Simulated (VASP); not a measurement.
# Run report: CrTe₂, geometry relaxation (part 1 of 2)

CrTe₂ (P-3m1, 3 atoms in the cell), computed with Kohn-Sham DFT of a periodic cell, LDA, VASP PAW LDA potentials, recommended, spin-polarised (VASP 6.6.1).

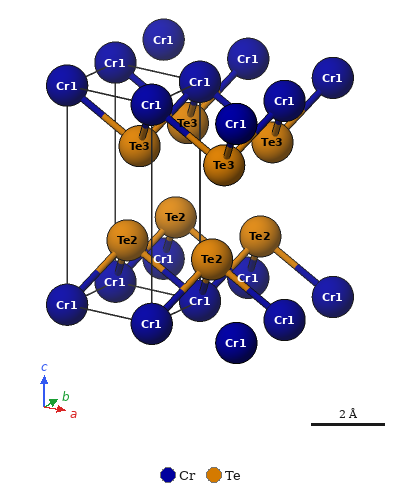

Fig. 1: The structure as given in the input (ball-and-stick view of the cell of the calculation, repeated 2 × 2 × 1, seen slightly off an axis; atoms are numbered from 1 in the order of the input).

**INCAR**
```
  ALGO = Normal
  EDIFF = 1E-6
  EDIFFG = -0.02
  ENCUT = 520
  IBRION = 2
  ISIF = 2
  ISMEAR = -1
  ISPIN = 2
  LASPH = True
  LCHARG = False
  LMAXMIX = 4
  LORBIT = 11
  LREAL = False
  LWAVE = False
  MAGMOM = 3 0 0
  NELM = 150
  NSW = 40
  PREC = Accurate
  SIGMA = 0.05
```

**KPOINTS**
```
k-points
0
Gamma
  12 12 8
```

**POSCAR**
```
CrTe2
1.0
    3.7000000000      0.0000000000      0.0000000000
   -1.8500000000      3.2042939940      0.0000000000
    0.0000000000      0.0000000000      6.1300000000
Cr Te
1 2
Direct
    0.0000000000      0.0000000000      0.0000000000
    0.3333333333      0.6666666667      0.2530000000
    0.6666666667      0.3333333333      0.7470000000
```

Run on 1 thread of Intel Xeon (Granite Rapids), 176 GiB of memory available, shared host.

Command:
```bash
cat potpaw_LDA.64/Cr_pv/POTCAR potpaw_LDA.64/Te/POTCAR > POTCAR
mpirun -np 1 vasp_std > vasp.out
```

**OSZICAR**
```
N       E                     dE             d eps       ncg     rms          rms(c)
DAV:   1     0.143761231809E+03    0.14376E+03   -0.11621E+04 10728   0.117E+03
DAV:   2    -0.102306874106E+02   -0.15399E+03   -0.15052E+03  9904   0.277E+02
DAV:   3    -0.193628368626E+02   -0.91321E+01   -0.89866E+01 11536   0.662E+01
DAV:   4    -0.195789072052E+02   -0.21607E+00   -0.21524E+00 11970   0.986E+00
DAV:   5    -0.195855355681E+02   -0.66284E-02   -0.66253E-02 12936   0.161E+00    0.144E+01
DAV:   6    -0.239853551033E+02   -0.43998E+01   -0.73349E+01 10316   0.530E+01    0.260E+01
DAV:   7    -0.183800720709E+02    0.56053E+01   -0.54076E+01 10680   0.535E+01    0.695E+00
DAV:   8    -0.184190127860E+02   -0.38941E-01   -0.15024E+00 10246   0.742E+00    0.343E+00
DAV:   9    -0.184257079012E+02   -0.66951E-02   -0.26163E-01 10882   0.296E+00    0.156E+00
DAV:  10    -0.184352816714E+02   -0.95738E-02   -0.47853E-02 11928   0.116E+00    0.743E-01
DAV:  11    -0.184355319799E+02   -0.25031E-03   -0.30436E-03 11012   0.335E-01    0.348E-01
DAV:  12    -0.184360534695E+02   -0.52149E-03   -0.16331E-03 10808   0.336E-01    0.127E-01
DAV:  13    -0.184360517802E+02    0.16893E-05   -0.15343E-04 11628   0.912E-02    0.740E-02
DAV:  14    -0.184360572392E+02   -0.54590E-05   -0.21926E-05 10696   0.349E-02    0.324E-02
DAV:  15    -0.184360588509E+02   -0.16117E-05   -0.10506E-05 10550   0.225E-02    0.127E-02
DAV:  16    -0.184360588955E+02   -0.44551E-07   -0.65690E-07  5744   0.599E-03
   1 F= -.18436059E+02 E0= -.18429739E+02  d E =-.184361E+02  mag=     2.3036
       N       E                     dE             d eps       ncg     rms          rms(c)
DAV:   1    -0.184362108624E+02   -0.15201E-03   -0.48453E-03  9644   0.314E-01    0.247E-02
DAV:   2    -0.184362394836E+02   -0.28621E-04   -0.38630E-04 10598   0.144E-01    0.461E-02
DAV:   3    -0.184362232332E+02    0.16250E-04   -0.10871E-04 10768   0.789E-02    0.113E-02
DAV:   4    -0.184362232616E+02   -0.28394E-07   -0.18689E-06  8460   0.942E-03
   2 F= -.18436223E+02 E0= -.18429910E+02  d E =-.164366E-03  mag=     2.3032
       N       E                     dE             d eps       ncg     rms          rms(c)
DAV:   1    -0.184362779366E+02   -0.54703E-04   -0.76903E-03  9628   0.396E-01    0.314E-02
DAV:   2    -0.184363205825E+02   -0.42646E-04   -0.56829E-04 10594   0.174E-01    0.558E-02
DAV:   3    -0.184362982217E+02    0.22361E-04   -0.15057E-04 10766   0.932E-02    0.158E-02
DAV:   4    -0.184362982036E+02    0.18094E-07   -0.28453E-06  9628   0.116E-02
   3 F= -.18436298E+02 E0= -.18429993E+02  d E =-.239308E-03  mag=     2.3027
```

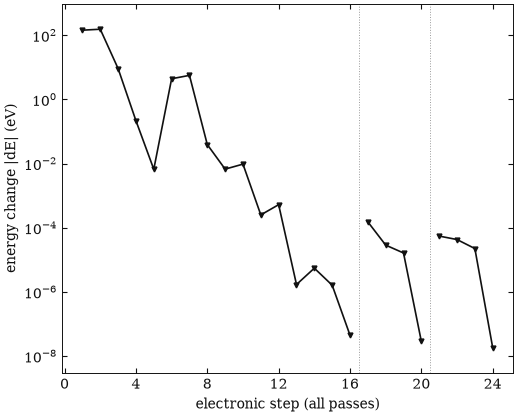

Fig. 2: Convergence of the self-consistent field: energy change |dE| against the electronic step. Each stretch between dotted lines is the SCF of one geometry step of a relaxation. The 3 ionic steps take 4 to 16 electronic steps each. The density is held fixed in the first few steps, and dE rises again when its update begins.

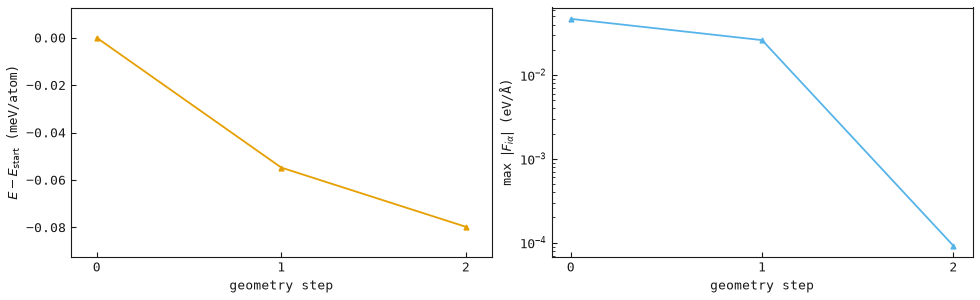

Fig. 3: Progress of the relaxation, step by step (steps are counted from 0). The largest moves, 0.005 Å, are those of Te2 and Te3. Cr stays in place. The lattice vectors keep their values. The space group stays P-3m1 (No. 164). Over 2 geometry steps the energy falls by 0.1 meV per atom. The largest force component goes from 0.047 to under 0.0001 eV/Å. (Atoms are counted from 1 in the order of the input.)

**Parts of OUTCAR**
```
EDIFF = 1E-6
   EDIFFG = -0.02
   ENCUT = 520
   IBRION = 2
   ISIF = 2
   ISMEAR = -1
   ISPIN = 2
   LASPH = True
   LORBIT = 11
   LREAL = False
   NELM = 150
   NSW = 40
   PREC = Accurate

 ion  position               nearest neighbor table
   1  0.000  0.000  0.000-   2 2.64   3 2.64   2 2.64   3 2.64   3 2.64   2 2.64
   2  0.333  0.667  0.253-   1 2.64   1 2.64   1 2.64
   3  0.667  0.333  0.747-   1 2.64   1 2.64   1 2.64

  LATTYP: Found a hexagonal cell.
 ALAT       =     3.7000000000
 C/A-ratio  =     1.6567567568

  Lattice vectors:

 A1 = (   3.7000000000,   0.0000000000,   0.0000000000)
 A2 = (  -1.8500000000,   3.2042939940,   0.0000000000)
 A3 = (   0.0000000000,   0.0000000000,   6.1300000000)

Analysis of symmetry for initial positions (statically):
=====================================================================
 Subroutine PRICEL returns:
 Original cell was already a primitive cell.

 Routine SETGRP: Setting up the symmetry group for a
 hexagonal supercell.

 Subroutine GETGRP returns: Found 12 space group operations
 (whereof 12 operations were pure point group operations)
 out of a pool of 24 trial point group operations.

The static configuration has the point symmetry D_3d.

Analysis of symmetry for dynamics (positions and initial velocities):
=====================================================================
 Subroutine PRICEL returns:
 Original cell was already a primitive cell.

 Routine SETGRP: Setting up the symmetry group for a
 hexagonal supercell.

 Subroutine GETGRP returns: Found 12 space group operations
 (whereof 12 operations were pure point group operations)
 out of a pool of 24 trial point group operations.

The dynamic configuration has the point symmetry D_3d.

Analysis of structural, dynamic, and magnetic symmetry:
=====================================================================
 Subroutine PRICEL returns:
 Original cell was already a primitive cell.

 Routine SETGRP: Setting up the symmetry group for a
 hexagonal supercell.

 Subroutine GETGRP returns: Found 12 space group operations
 (whereof 12 operations were pure point group operations)
 out of a pool of 24 trial point group operations.

The overall configuration has the point symmetry D_3d.

 Subroutine INISYM returns: Found 12 space group operations
 (whereof 12 operations are pure point group operations),
 and found     1 'primitive' translations

----------------------------------------------------------------------------------------

                                     Primitive cell

  volume of cell :      72.6766

  direct lattice vectors                    reciprocal lattice vectors
     3.700000000  0.000000000  0.000000000     0.270270270  0.156040613  0.000000000
    -1.850000000  3.204293994  0.000000000     0.000000000  0.312081227  0.000000000
     0.000000000  0.000000000  6.130000000     0.000000000  0.000000000  0.163132137

  length of vectors
     3.700000000  3.700000000  6.130000000     0.312081227  0.312081227  0.163132137

  position of ions in fractional coordinates (direct lattice)
     0.000000000  0.000000000  0.000000000
     0.333333333  0.666666667  0.253000000
     0.666666667  0.333333333  0.747000000

  ion indices of the primitive-cell ions
   primitive index   ion index
                 1           1
                 2           2
                 3           3

----------------------------------------------------------------------------------------

 KPOINTS: k-points

Automatic generation of k-mesh.
 Grid dimensions read from file:
 generate k-points for:   12   12    8

 Generating k-lattice:

  Cartesian coordinates                     Fractional coordinates (reciprocal lattice)
     0.022522523  0.013003384  0.000000000     0.083333333  0.000000000  0.000000000
     0.000000000  0.026006769  0.000000000     0.000000000  0.083333333  0.000000000
     0.000000000  0.000000000  0.020391517     0.000000000  0.000000000  0.125000000

  Length of vectors
     0.026006769  0.026006769  0.020391517

  Shift w.r.t. Gamma in fractional coordinates (k-lattice)
     0.000000000  0.000000000  0.000000000

 Subroutine IBZKPT returns following result:
 ===========================================

 Found    131 irreducible k-points:

 Following reciprocal coordinates:
            Coordinates               Weight
  0.000000  0.000000  0.000000      1.000000
  0.083333 -0.000000  0.000000      6.000000
  0.166667 -0.000000  0.000000      6.000000
  0.250000 -0.000000  0.000000      6.000000
  0.333333 -0.000000  0.000000      6.000000
  0.416667 -0.000000  0.000000      6.000000
  0.500000 -0.000000  0.000000      3.000000
  0.083333  0.083333  0.000000      6.000000
  0.166667  0.083333  0.000000     12.000000
  0.250000  0.083333  0.000000     12.000000
  0.333333  0.083333  0.000000     12.000000
  0.416667  0.083333  0.000000     12.000000
  0.166667  0.166667  0.000000      6.000000
  0.250000  0.166667  0.000000     12.000000
  0.333333  0.166667  0.000000     12.000000
  0.416667  0.166667  0.000000      6.000000
  0.250000  0.250000  0.000000      6.000000
  0.333333  0.250000  0.000000     12.000000
  0.333333  0.333333  0.000000      2.000000
  0.000000  0.000000  0.125000      2.000000
  0.083333 -0.000000  0.125000      6.000000
  0.000000  0.083333  0.125000      6.000000
  0.166667 -0.000000  0.125000      6.000000
  0.000000  0.166667  0.125000      6.000000
 [... further k-points ...]
   k-points           NKPTS =    131   k-points in BZ     NKDIM =    131   number of bands    NBANDS=     18
   number of dos      NEDOS =    301   number of ions     NIONS =      3
   total plane-waves  NPLWV =  37632
   dimension x,y,z NGX =    28 NGY =   28 NGZ =   48
   dimension x,y,z NGXF=    56 NGYF=   56 NGZF=   96
   ions per type =               1   2
   NGX,Y,Z   is equivalent  to a cutoff of  12.58, 12.58, 13.02 a.u.
   NGXF,Y,Z  is equivalent  to a cutoff of  25.16, 25.16, 26.04 a.u.
 SYSTEM =  unknown system
   PREC   = accura    normal or accurate (medium, high low for compatibility)
   ISTART =      0    job   : 0-new  1-cont  2-samecut
   ICHARG =      2    charge: 1-file 2-atom 10-const
   ISPIN  =      2    spin polarized calculation?
   LNONCOLLINEAR =      F non collinear calculations
   LSORBIT =      F    spin-orbit coupling
   LASPH  =      T    aspherical Exc in radial PAW
   ENCUT  =  520.0 eV  38.22 Ry    6.18 a.u.   6.88  6.88 11.40*2*pi/ulx,y,z
   NELM   =    150;   NELMIN=  2; NELMDL= -5     # of ELM steps
   EDIFF  = 0.1E-05   stopping-criterion for ELM
   LREAL  =      F    real-space projection
   EDIFFG = -.2E-01   stopping-criterion for IOM
   NSW    =     40    number of steps for IOM
   IBRION =      2    ionic relax: 0-MD 1-quasi-New 2-CG
   NFREE  =      1    steps in history (QN), initial steepest desc. (CG)
   ISIF   =      2    stress and relaxation
   ISYM   =      2    0-nonsym 1-usesym 2-fastsym
   POTIM  = 0.5000    time-step for ionic-motion
   TEBEG  =    0.0;   TEEND  =   0.0 temperature during run
   PSTRESS=    0.0 pullay stress
   NELECT =      24.0000    total number of electrons
   NUPDOWN=      -1.0000    fix difference up-down
   EMIN   =  10.00;   EMAX   =-10.00  energy-range for DOS
   EFERMI =   0.00;   METHOD = LEGACY
   ISMEAR =    -1;   SIGMA  =   0.05  broadening in eV -4-tet -1-fermi 0-gaus
   EFERMI_NEDOS =   21; number of points for ismear=-14 and -15
   IALGO  =     38    algorithm
   IMIX   =      4    mixing-type and parameters
     AMIX     =   0.40;   BMIX     =  1.00
     AMIX_MAG =   1.60;   BMIX_MAG =  1.00
  volume/ion in A,a.u.               =      24.23       163.48
  Fermi-wavevector in a.u.,A,eV,Ry     =   1.131567  2.138352 17.421506  1.280445
  Thomas-Fermi vector in A             =   2.268267
   LORBIT       =     11    0 simple, 1 ext, 2 COOP (PROOUT), +10 PAW based schemes
   GGA     = CA    functional components
   LHFCALC =     F    Hartree Fock is set to
   AEXX    =    0.0000 exact exchange contribution
   IVDW    =     0    specifies the selected vdW correction
   LEPSILON=     F    determine dielectric tensor
   LRPA    =     F    only Hartree local field effects (RPA)
 conjugate gradient relaxation of ions
 spin polarized calculation
  energy-cutoff  :      520.00
  volume of cell :       72.68
 maximum number of plane-waves:      1980
   NGX = 13   NGY = 13   NGZ = 23

--------------------------------------- Ionic step        1  -------------------------------------------

 number of electron      23.9999994 magnetization       2.3035851

 Free energy of the ion-electron system (eV)
  ---------------------------------------------------
  ext. energy  EPLUGINS =         0.00000000
  ---------------------------------------------------
  free energy    TOTEN  =       -18.43605890 eV

  energy without entropy =      -18.42341882  energy(sigma->0) =      -18.42973886

------------------------ aborting loop because EDIFF is reached ----------------------------------------

  FORCE on cell =-STRESS in cart. coord.  units (eV):
  Direction    XX          YY          ZZ          XY          YZ          ZX
  --------------------------------------------------------------------------------------
  -------------------------------------------------------------------------------------
  Total       -0.5164919     -0.5164919     -1.0846077      0.0000000      0.0000000     -0.0000000
  in kB      -11.3862192    -11.3862192    -23.9105033      0.0000000      0.0000000     -0.0000000
  external PRESSURE =     -15.5609806 kB  Pullay stress =       0.0000000 kB

 VOLUME and BASIS-vectors are now :
 -----------------------------------------------------------------------------
  energy-cutoff  :      520.00
  volume of cell :       72.68
      direct lattice vectors                 reciprocal lattice vectors
     3.700000000  0.000000000  0.000000000     0.270270270  0.156040613  0.000000000
    -1.850000000  3.204293994  0.000000000     0.000000000  0.312081227  0.000000000
     0.000000000  0.000000000  6.130000000     0.000000000  0.000000000  0.163132137

 POSITION                                       TOTAL-FORCE (eV/Angst)
 -----------------------------------------------------------------------------------
      0.00000      0.00000      0.00000        -0.000000      0.000000      0.000000
     -0.00000      2.13620      1.55089         0.000000     -0.000000     -0.046772
      1.85000      1.06810      4.57911        -0.000000      0.000000      0.046772
 -----------------------------------------------------------------------------------
    total drift:                               -0.000000     -0.000000      0.000000
```

Timing: the LDA relaxation behind this (3 atoms in its input) took 3.1 min of wall time on one MPI rank of Intel Xeon 6975P-C (Granite Rapids). The machine was shared, so the time is rough.
